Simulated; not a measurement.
# WS: a scan of the volume, part 2 of 2

Aim, for WS: follow energy and moments against volume.

DFT PBE, scalar-relativistic, plane waves, PAW. The steps go on from the part before.

## 5. V/V0 = 1.3, start: large parallel starting moments

The input, input.yaml:

```yaml
crystal:
  lattice:
    - [0.0, 2.9106974593, 2.9106974593]
    - [2.9106974593, 0.0, 2.9106974593]
    - [2.9106974593, 2.9106974593, 0.0]
  atoms:
    - { symbol: W, position: [0.0, 0.0, 0.0], spin: 2.5 }
    - { symbol: S, position: [0.25, 0.25, 0.25] }
basis:
  ecutwfc: 420
kpoints:
  mp_grid: { grid: [14, 14, 14] }
hamiltonian:
  xc: pbe
scf:
  occupations: { method: gaussian, width: 0.1 }
  lower_state_search: "off"
output:
  forces: true
  stress: true
  eigenvalues: true
  populations: true
magnetization:
  spin_polarized: true
```

Command:

```sh
dft run input.yaml --threads 1 --pin off --max-ram 2560MiB --backend cpu --events-out ev --progress --plain --runs-dir out
```

What it wrote:

```text
Warning: RAYON_NUM_THREADS=1 ignored (pool sized by the plan → 1); use --threads N
Engine: dft, x86_64-unknown-linux-gnu
Pseudopotentials: kind: paw
Pseudopotential: W, paw, valence charge 14, recommended cutoff 420 eV (normal), W.paw
Pseudopotential: S, paw, valence charge 6, recommended cutoff 420 eV (normal), S.paw
Functional definition: PBE
  parameter kappa = 0.804
  parameter beta = 0.06672455060314922
  exchange = pbe_x(kappa = kappa, mu = beta*pi^2/3)
  correlation = pbe_c(beta = beta)
Crystal: 2 atoms, lattice volume = 49.320 Å³
Basis set: ecut = 420 eV, 941 PW (Γ), exchange–correlation on 60×60×60 points (8 copies of the dense FFT grid, shifted against one another)
Bands: 16, of which v1, the nominal top of the filled ones, is band 10 counted from 1 (9 counted from 0)
Symmetry: 24 space group operations
Space group: F-43m (ITA 216), of the structure as read, at distance tolerance 3.7e-5 Å
Magnetic group: BNS 216.74 (UNI 1576), of the structure as read, at distance tolerance 3.7e-5 Å
k-points: 104 of 2744 (time reversal used)
Non-local potential: W, projectors of the file, l = 0: 3, l = 1: 2, l = 2: 2, l = 3: 1
Non-local potential: S, projectors of the file, l = 0: 2, l = 1: 2, l = 2: 2
PAW form: soft (Blöchl's): semilocal exchange-correlation on the pseudo side does not see the compensation charge
PAW one-centre angular grid: W, 590 points (default); XC on 64 Gauss nodes
PAW one-centre angular grid: S, 110 points (default); XC on 64 Gauss nodes
Initial density: superposition of atomic densities (chi_scale 0.1, normalization cell)
Starting moments: Σ|m| = 2.5 μB on 1 of 2 sites
Initial wavefunctions: pseudopotential atomic-orbital guess
Functional: x = pbe(κ = 0.804, μ = 0.2195149727645171), c = pbe(β = 0.06672455060314922)
iter 1 solved again at ethr=2.58e-3 eV; its pass at ethr=3.10e-3 eV (dr2=5.15e-1 eV) is discarded
SCF iter   1: F=—  HF=-11284.756510 eV  |F-HF|=—  |Δ(HF+E_count)|=         —  Δρ=5.34e-2 (↑5.34e-2 ↓4.70e-2)  dr2=5.17e-1  dr2_m=1.01e0  M=1.544 μB ∫|m|=1.614 μB  β_m=0.30  ethr=2.58e-3  ⟨swp⟩=1.0  Hψ=23343  notcnv=0
preconditioner: auto → Kerker (q_TF=auto, 2.347 Å⁻¹)  [metal: Δε(μ)=0.019 eV  Ē_g=8.895 eV  σ=0.100 eV  W_gap=0.11  n_scr=14 (ndim 8)  ℏωp=18.3 eV  f_vac=0.000  D(μ)=1.92/eV (n_scr^D=14)]
spin=Collinear: Kerker preconditioning applied to the charge; magnetization (m = ρ↑ − ρ↓) channel mixes plain (no charge-response kernel on spin).
SCF iter   2: F=—  HF=-11284.858946 eV  |F-HF|=—  |Δ(HF+E_count)|=   1.02e-1  Δρ=3.77e-2 (↑3.77e-2 ↓3.47e-2)  dr2=2.57e-1  dr2_m=5.19e-1  M=1.522 μB ∫|m|=1.596 μB  β_m=0.30  ethr=2.58e-3  ⟨swp⟩=1.5  Hψ=3870  notcnv=0
SCF iter   3: F=—  HF=-11284.905870 eV  |F-HF|=—  |Δ(HF+E_count)|=   4.69e-2  Δρ=2.59e-2 (↑2.30e-2 ↓2.59e-2)  dr2=3.65e-2  dr2_m=2.63e-1  M=1.493 μB ∫|m|=1.576 μB  β_m=0.30  ethr=1.28e-3  ⟨swp⟩=2.6  Hψ=5393  notcnv=0  defer=21
SCF iter   4: F=—  HF=-11284.944421 eV  |F-HF|=—  |Δ(HF+E_count)|=   3.86e-2  Δρ=1.77e-2 (↑1.77e-2 ↓1.75e-2)  dr2=1.86e-3  dr2_m=1.40e-1  M=1.483 μB ∫|m|=1.562 μB  β_m=0.30  ethr=1.82e-4  ⟨swp⟩=2.2  Hψ=6171  notcnv=0  defer=23
SCF iter   5: F=—  HF=-11284.969044 eV  |F-HF|=—  |Δ(HF+E_count)|=   2.46e-2  Δρ=1.29e-2 (↑1.29e-2 ↓1.28e-2)  dr2=1.08e-3  dr2_m=7.41e-2  M=1.469 μB ∫|m|=1.549 μB  β_m=0.30  ethr=9.29e-6  ⟨swp⟩=2.0  Hψ=4938  notcnv=0  defer=23
SCF iter   6: F=—  HF=-11284.983215 eV  |F-HF|=—  |Δ(HF+E_count)|=   1.42e-2  Δρ=9.37e-3 (↑9.34e-3 ↓9.37e-3)  dr2=9.31e-5  dr2_m=3.95e-2  M=1.457 μB ∫|m|=1.537 μB  β_m=0.30  ethr=5.38e-6  ⟨swp⟩=2.0  Hψ=4951  notcnv=0  defer=23
SCF iter   7: F=—  HF=-11284.990810 eV  |F-HF|=—  |Δ(HF+E_count)|=   7.60e-3  Δρ=6.91e-3 (↑6.91e-3 ↓6.80e-3)  dr2=2.94e-5  dr2_m=2.12e-2  M=1.449 μB ∫|m|=1.528 μB  β_m=0.30  ethr=4.66e-7  ⟨swp⟩=2.0  Hψ=5209  notcnv=0  defer=23
Mixer restart at iter 7: flushing history
spin-set hold released at iteration 7 (site moments contracting): the magnetisation degrees of freedom join the quasi-Newton model from the next iteration; the mixer history was flushed
SCF iter   8: F=—  HF=-11284.995111 eV  |F-HF|=—  |Δ(HF+E_count)|=   4.30e-3  Δρ=5.09e-3 (↑5.09e-3 ↓4.99e-3)  dr2=2.02e-5  dr2_m=1.15e-2  M=1.442 μB ∫|m|=1.521 μB  β_m=0.65  ethr=1.47e-7  ⟨swp⟩=2.1  Hψ=5240  notcnv=0  defer=25
SCF iter   9: F=—  HF=-11285.000961 eV  |F-HF|=—  |Δ(HF+E_count)|=   5.85e-3  Δρ=3.38e-4 (↑3.37e-4 ↓3.38e-4)  dr2=2.58e-6  dr2_m=5.09e-5  M=1.418 μB ∫|m|=1.495 μB  β_m=0.82  ethr=1.01e-7  ⟨swp⟩=3.0  Hψ=7100  notcnv=0  defer=29
SCF iter  10: F=—  HF=-11285.001068 eV  |F-HF|=—  |Δ(HF+E_count)|=   1.06e-4  Δρ=1.46e-4 (↑1.46e-4 ↓1.42e-4)  dr2=9.33e-7  dr2_m=9.25e-6  M=1.414 μB ∫|m|=1.490 μB  β_m=0.91  ethr=1.29e-8  ⟨swp⟩=3.1  Hψ=6029  notcnv=0  defer=45
SCF iter  11: F=—  HF=-11285.001092 eV  |F-HF|=—  |Δ(HF+E_count)|=   2.48e-5  Δρ=2.03e-5 (↑1.66e-5 ↓2.03e-5)  dr2=1.24e-7  dr2_m=1.35e-7  M=1.411 μB ∫|m|=1.486 μB  β_m=0.96  ethr=4.66e-9  ⟨swp⟩=3.3  Hψ=6150  notcnv=0  defer=47
iter 12 did not close the SCF: its close was put off for a magnetic moment that had not settled (scf_convergence_deferred on its scf_iter line)
SCF iter  12: F=-11285.001093 eV  HF=-11285.001093 eV  |F-HF|=1.63e-8  |Δ(HF+E_count)|=   5.21e-7  Δρ=3.26e-6 (↑2.03e-6 ↓3.26e-6)  dr2=9.81e-9  dr2_m=1.85e-9  M=1.410 μB ∫|m|=1.485 μB  β_m=0.98  ethr=5.00e-10  ⟨swp⟩=8.5  Hψ=15062  notcnv=0
SCF iter  13: F=-11285.001093 eV  HF=-11285.001093 eV  |F-HF|=1.87e-9  |Δ(HF+E_count)|=   1.89e-8  Δρ=9.75e-7 (↑7.57e-7 ↓9.75e-7)  dr2=1.49e-9  dr2_m=1.35e-10  M=1.410 μB ∫|m|=1.485 μB  ethr=4.90e-11  ⟨swp⟩=1.6  Hψ=9863  notcnv=0
SCF 1 converged in 13 iterations: F = -11285.001093 eV  dr2 = 1.49e-9
SCF converged after 13 iterations
Magnetization: 1.4103 μB (10.7052 up, 9.2948 down)
Absolute magnetization: 1.4852 μB (∫|ρ↑−ρ↓|, with the PAW one-centre terms)
Spin contamination: 0.0139 ħ² per cell (⟨S²⟩ above its minimum at these occupations)
Per-site moments (μB) at R_I (Å): [(0.9137989145495898, 1.0398044012749068), (-0.017909550511928093, 1.0398044012749068)]
Free energy (F): -11285.001093 eV
Harris-Foulkes:  -11285.001093 eV  (|F-HF|=1.87e-9)
Internal energy: -11284.989967 eV  (E = F + TS)
E sigma→0 (E₀):  -11284.995530 eV
Entropy (-TS):   -0.011126 eV (-5.563 meV/atom)
Fermi energy:    9.318528 eV
--- Per-component energies (eV) ---
  E_band       = -256.009162
  E_kinetic    = 549.808563
  E_local      = -1336.041665  (includes V_loc(G=0)·N_el)
  E_nonlocal   = 30.731967
  E_hartree    = 474.950424
  E_xc         = -358.790743
  E_vxc        = -319.360633  (∫ρ·V_xc dr)
  E_paw        = -9163.467118  (= ΣΔE_a)
  E_vpaw       = -131.048235  (= ΣTr[D̂ρ^β])
  E_aug_tail   = -0.000054  (compensation charges beyond the density's cutoff)
  E_ewald      = -1482.181341
  E_smearing   = -0.011126  (= −TS)
  E_closure    = -0.000000  (closes the sum)
  Σ components = -11285.001093   (vs F -11285.001093, Δ=0.00e0)
--- Forces (eV/Å), atoms counted from 1 ---
  atom   1  W     -0.00000000     0.00000000    -0.00000000
  atom   2  S     -0.00000000     0.00000000    -0.00000000
  max |Σ_I F_I| component: 1.90e-16 eV/Å
--- Stress (GPa, compression-positive) ---
      -20.476661       0.000000       0.000000
       -0.000000     -20.476661      -0.000000
        0.000000      -0.000000     -20.476661
  P = ⅓ Tr σ = -20.4767 GPa (-204.767 kbar)
--- Band table (eV; the first three rows and the last of 208) ---
  k-point 0 ↑: bands = ["-65.3084", "-29.6184", "-29.6184", "-29.6184", "-5.2852", "4.1282", "4.1282", "4.1282", "8.2901", "8.2901", "8.9483", "12.5234", "12.5234", "12.5234", "15.6048", "15.6048"]
  k-point 1 ↑: bands = ["-65.3084", "-29.6196", "-29.6186", "-29.6186", "-5.2579", "4.0490", "4.1458", "4.1458", "8.2750", "8.2750", "9.1294", "12.3459", "12.4929", "12.4929", "15.3795", "15.6552"]
  k-point 2 ↑: bands = ["-65.3084", "-29.6230", "-29.6191", "-29.6191", "-5.1810", "3.8562", "4.1937", "4.1937", "8.2461", "8.2461", "9.6074", "11.8412", "12.3730", "12.3730", "14.9387", "15.8195"]
  k-point 103 ↓: bands = ["-64.7982", "-28.9477", "-28.9407", "-28.9364", "-4.5199", "3.7508", "4.2361", "5.0449", "8.0107", "8.9870", "10.1355", "10.6163", "11.6486", "14.9652", "15.5630", "16.6075"]
--- Löwdin populations: 2 sites ---
  site symbol       q [e]    m [muB]
     0      W     13.6046     1.4253
     1      S      6.1558    -0.0568
  spilling = 0.011980 (of n_electrons = 20.000000)
```

Run time: 19 s. Hardware: 1 thread of Intel Xeon Platinum 8488C (Sapphire Rapids), shared host; peak memory 0.5 GiB.

This run gives -5642.4978 eV/atom at zero smearing, pressure -20.48 GPa and no gap on the mesh. Site moments in spheres: W +0.91 μB; cell moment 1.41 μB.

## 6. What the volume changes

The cell is scaled evenly at fixed fractional positions; V0 is the volume of the base cell. Start: large parallel starting moments. The moments by site are integrated in spheres around the atoms, sized by the neighbour distance.

| V/V0 | energy above the lowest (meV/atom) | pressure (GPa) | cell moment (μB) | site moments (μB) |
| --- | --- | --- | --- | --- |
| 1.06 | 0.00 | -8.1 | 0.00 | none over 0.05 |
| 1.12 | 79.3 | -13.8 | 0.00 | none over 0.05 |
| 1.20 | 220 | -16.8 | 1.30 | W +0.81 |
| 1.30 | 444 | -20.5 | 1.41 | W +0.91 |

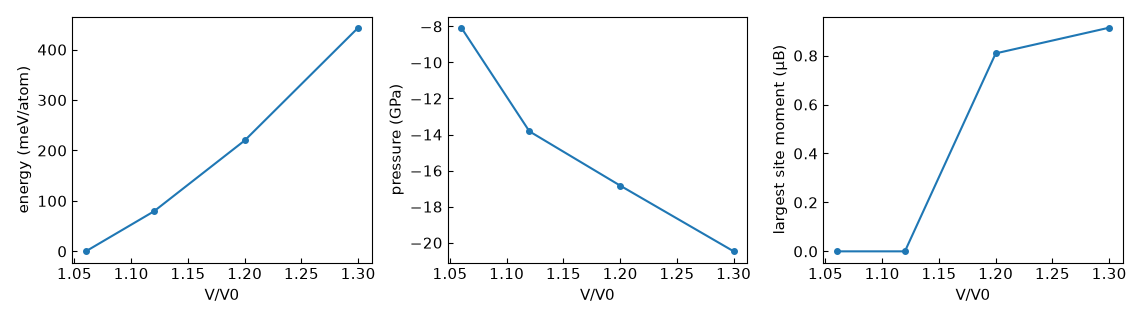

Energy above the lowest point and pressure, with the largest site moment against volume.

## 7. What came out

The summary covers parts 1 to 2.

| quantity | value |
| --- | --- |
| lowest point, start “large parallel starting moments” | V/V0 = 1.06 |

What this shows: For the start “large parallel starting moments” the lowest point lies at V/V0 = 1.06, the smallest volume tried; all points are expanded cells, and the minimum lies below them. The moments vanish at V/V0 = 1.12 and below and stand from 1.20 up, reaching 0.91 μB: expansion narrows the bands and favours magnetism. The runs treat W without spin-orbit coupling.
